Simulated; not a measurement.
## Electronic structure of CH₇NOSi₂ (SMILES N[SiH2]C1O[SiH2]1) in real space

Input file:

```
crystal:
  periodic: [false, false, false]
  atoms:
    - {symbol: N, position_ang: [-0.572864, -0.131134, 2.318411]}
    - {symbol: Si, position_ang: [-0.808967, -0.458766, 0.649752]}
    - {symbol: C, position_ang: [0.069794, 0.651163, -0.568097]}
    - {symbol: O, position_ang: [1.565076, 0.513340, -0.527317]}
    - {symbol: Si, position_ang: [0.980781, 0.012858, -1.996640]}
    - {symbol: H, position_ang: [0.341814, -0.261023, 2.721268]}
    - {symbol: H, position_ang: [-1.044148, 0.648532, 2.748200]}
    - {symbol: H, position_ang: [-2.265980, -0.338892, 0.372418]}
    - {symbol: H, position_ang: [-0.315540, -1.836439, 0.388343]}
    - {symbol: H, position_ang: [-0.227033, 1.701637, -0.611763]}
    - {symbol: H, position_ang: [1.063278, -1.430875, -2.302647]}
    - {symbol: H, position_ang: [1.290990, 0.874300, -3.158028]}
basis:
  gaussian: {orbitals: def2-TZVPP}
hamiltonian: {xc: pbe0, dispersion: d4}
output: {orbitals: {seedname: orbitals}}
```

Launched as:

```sh
dft run in.yaml --threads 4 --pin off --events-out ev --progress --plain --max-ram 10444MiB
```

Geometry: PBE0-D4/def2-TZVP.

Level of theory: RKS PBE0-D4/def2-TZVPP.

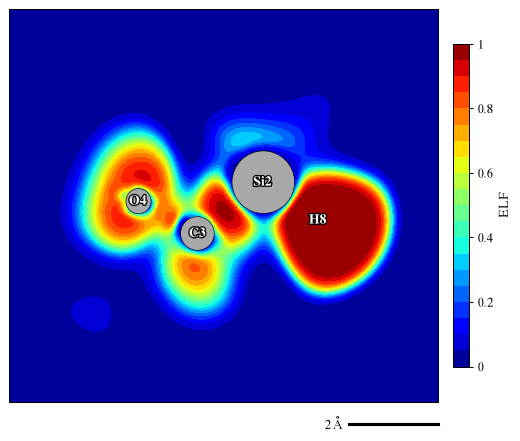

Figure 1. ELF on the plane of atoms Si2, C3 and O4. Grey discs cover the atomic cores.

> What do the fields say about this system?

The section cuts through Si, C, O and H sites.
C–O (1.50 Å): the ELF peaks at about 0.80 between the atoms (a polar covalent bond).
C–Si (1.87 Å): the ELF peaks at about 0.95 between the atoms (localised, covalent bonding).
The ELF also peaks beside O4, away from the bonds: lone-pair regions.

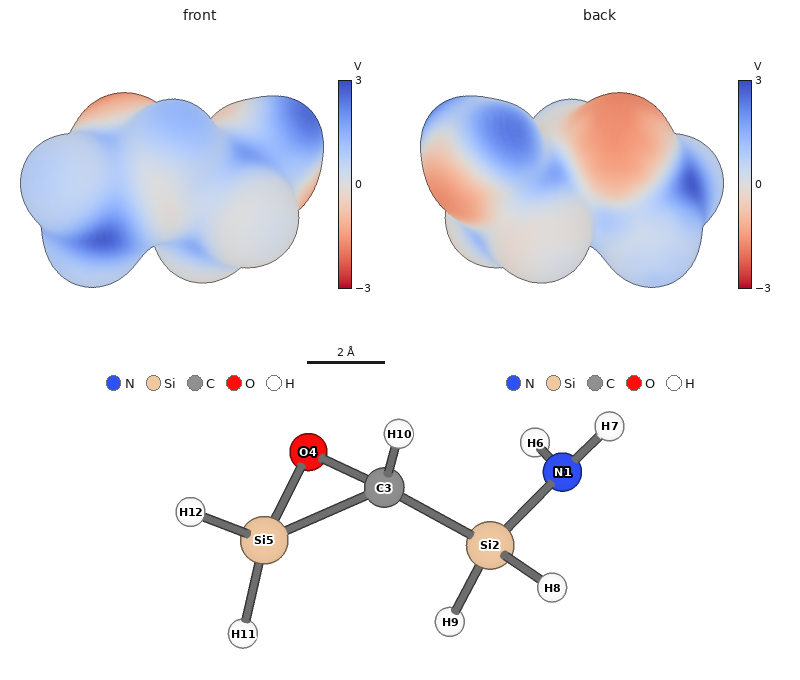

Figure 2. The molecular electrostatic potential painted on the density surface at 0.004 e/bohr³, seen from the front and from behind; the colour scale runs from red (negative) to blue (positive). The bare structure is drawn below in the same view.

> Which sites attract a positive test charge, and which a negative one?

A positive charge is drawn to the negative regions and a negative charge to the positive ones. The most negative region (about −1.7 V, or −39 kcal/mol for a unit charge) lies over O4, the most positive (about +2.6 V, or +60 kcal/mol for a unit charge) over Si5. O4 is a likely acceptor of a hydrogen bond.

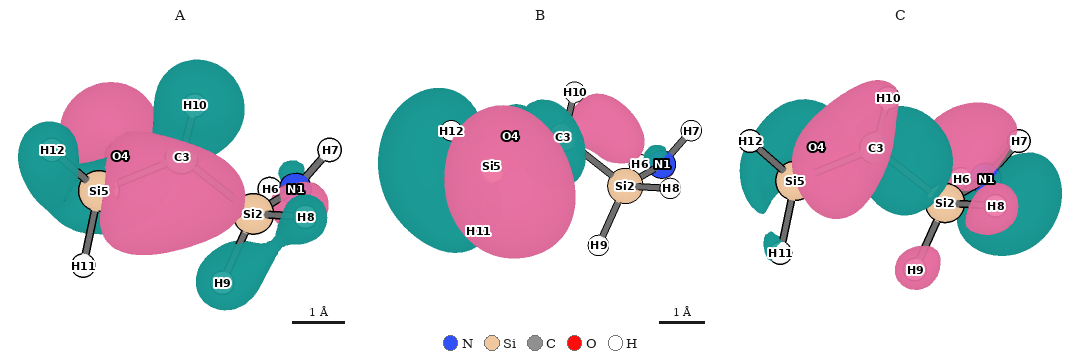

Figure 3. Three frontier orbitals at ±0.08 Å⁻³ᐟ² (teal and pink are the two phases), in no order.

> Order the three orbitals by energy and name them.

A is the HOMO−1 (−7.85 eV). Its weight (Hirshfeld) is mainly on O4 (about 35 %), C3 (about 25 %), Si5 (about 20 %) and H10 (about 5 %). C is the HOMO (−7.04 eV). Its weight (Hirshfeld) is mainly on N1 (about 35 %), C3 (about 20 %), O4 (about 15 %), Si5 (about 10 %) and Si2 (about 10 %). B is the LUMO (−0.55 eV). Its weight (Hirshfeld) is mainly on Si5 (about 65 %), C3 (about 10 %), O4 (about 10 %), H11 (about 5 %) and H12 (about 5 %).

> What is the HOMO–LUMO gap?

6.49 eV between the orbital energies.

Cost: a run of the PBE0-D4/def2-TZVPP single point behind this (12 atoms in its input) took 3 s on 4 threads of Arm Neoverse V2. The host was shared with other jobs. The program was a development build.
